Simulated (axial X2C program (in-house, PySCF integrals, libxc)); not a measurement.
Run report: YbH⁺, relativistic diatomic calculation

System: YbH⁺. The reference is closed-shell YbH⁺; the roots are vertical excitation energies. The distance is the PBE0 minimum at charge 1.
Method: EOM-EE-CCSD, two-component X2C with atomic mean-field Coulomb and Gaunt terms, Yb dyall-cv3z, H dyall-av3z (cores contracted) (axial X2C program (in-house, PySCF integrals, libxc)).

### Input
```
{"zs": [70, 1], "q": 1, "bas": ["dyall-cv3z", "dyall-av3z"], "r0": 2.02, "eom": "ee", "thr": -1.0, "nmax": 88}
```

The line is the task of a batch: nuclear charges, charge, bases, a first guess of the distance and further settings. This report covers the levels named above. The log is that of the reference distance 1.939 Å.

The run was one of a batch that the task file lists, launched with:
```bash
python <driver script> task.json out
```

### Output
```
two-component X2C + atomic mean field  HF
basis functions 207  fitting functions 1019  grid points 5069
iter        total energy     max residual
   1     -14052.193304885     8.84e-01
   2     -14052.229953433     5.22e-02
   3     -14052.237003024     3.21e-01
   4     -14052.245144063     3.95e-03
   5     -14052.245230446     1.81e-03
   6     -14052.245251028     5.66e-04
   7     -14052.245257112     2.19e-04
   8     -14052.245257738     1.62e-04
   9     -14052.245257970     2.89e-05
  10     -14052.245258034     2.77e-05
  11     -14052.245258044     1.28e-05
  12     -14052.245258047     2.14e-06
  13     -14052.245258047     2.11e-06
  14     -14052.245258047     6.37e-07
converged
one-electron -19318.05921988  Coulomb 5551.11347252  exact exchange -292.89745820  xc functional 0.00000000  nuclear repulsion 19.10387043  atomic mean-field constant -11.50592292
correlated 16  virtual 252  natural virtual 88  E(MP2) -0.729013294  MP2 remainder -0.098490100
iter   CCSD correlation   residual
   1     -0.469447158   2.50e-01
   2     -0.518874849   1.60e-01
   3     -0.525522492   3.55e-02
   4     -0.524087678   1.51e-02
   5     -0.524006866   8.36e-03
   6     -0.524360064   4.86e-03
   7     -0.524330399   2.52e-03
   8     -0.524260024   1.50e-03
   9     -0.524319673   1.05e-03
  10     -0.524322182   6.88e-04
  11     -0.524279787   3.91e-04
  12     -0.524304394   2.61e-04
  13     -0.524300640   1.47e-04
  14     -0.524297408   1.06e-04
  15     -0.524299447   6.49e-05
  16     -0.524300084   4.44e-05
  17     -0.524299114   3.02e-05
  18     -0.524299608   2.12e-05
  19     -0.524299882   1.38e-05
  20     -0.524299556   9.02e-06
  21     -0.524299629   5.57e-06
  22     -0.524299644   3.64e-06
(T) -0.021217251585187537  T1 0.0303  D1 0.0555  max T2 0.067
EOM-EE-CCSD roots
2*Omega      energy/Eh   energy/eV  one-particle weight
    0       0.09825524      2.6737      0.945
    0       0.10544291      2.8692      0.938
    0       0.12255743      3.3350      0.950
    0       0.13988465      3.8065      0.952  not converged
    0       0.14127361      3.8443      0.904  not converged
    2       0.09883815      2.6895      0.945
    2       0.10840590      2.9499      0.941  not converged
    2       0.12349691      3.3605      0.950  not converged
    2       0.13957469      3.7980      0.953  not converged
    4       0.10634522      2.8938      0.941
    4       0.11372876      3.0947      0.941
    4       0.13835841      3.7649      0.954
    6       0.11301534      3.0753      0.942  not converged
```

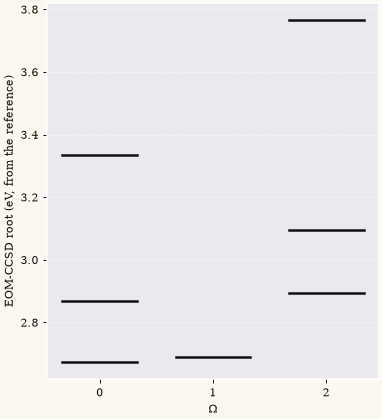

Figure 1. EOM-CCSD roots by Ω at 1.94 Å. The lowest has Ω = 0 and lies at 2.674 eV, with one-particle weight 0.95.

### Summary

```tsv
quantity	value
outcome	converged
HF energy of the reference YbH⁺	−14052.24526 hartree
MP2 energy of the reference YbH⁺	−14052.97427 hartree
CCSD energy of the reference YbH⁺ (with the MP2 share of the virtual spinors left out of the coupled-cluster step)	−14052.86805 hartree
CCSD(T) energy of the reference YbH⁺	−14052.88927 hartree
T1 diagnostic (spinor form; for a closed shell √2 times the usual value)	0.030
hardware	1 thread of Arm Neoverse V1, 24 GiB of memory available, shared host
wall time	2 min
peak memory	0.98 GiB
```

### Remarks

To bear in mind: some roots did not converge.
